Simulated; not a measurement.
# Layer-resolved density of states of 2H-TaS₂ bilayer, 2H (AA')

The density of states of 2H-TaS₂ bilayer, 2H (AA'), projected onto the atoms of each layer (PBE-D4, 18 × 18 k-points in the plane). Symbols along the top name the layers, the dashed line is the Fermi level. The brightest or darkest 1 % of values share one colour.

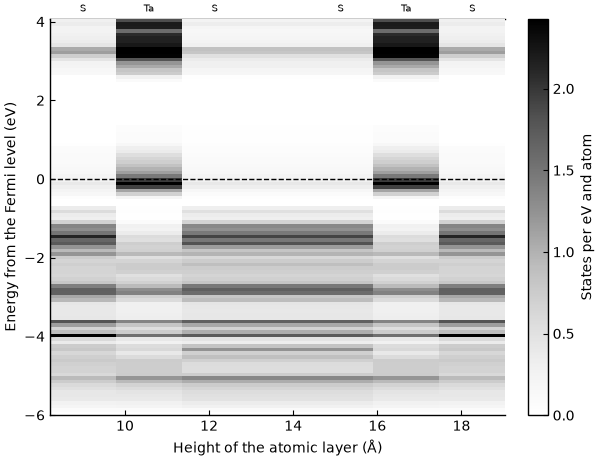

Within 1 eV of the Fermi level the Ta layers at 10.6 and 16.7 Å have the most states, 0.73 per eV and atom, and the S layers at 12.1 and 15.1 Å the fewest, 0.17. Only some of the empty bands were computed, so the map stops below the last of them and may lack states near its top. Spin–orbit coupling is left out.

Run time: 22 s on 4 threads of Arm Neoverse V2, shared host (SCF, bands and DOS, PBE-D4, TaS2, 6 atoms, k-mesh 18×18×1, cutoff 420 eV).
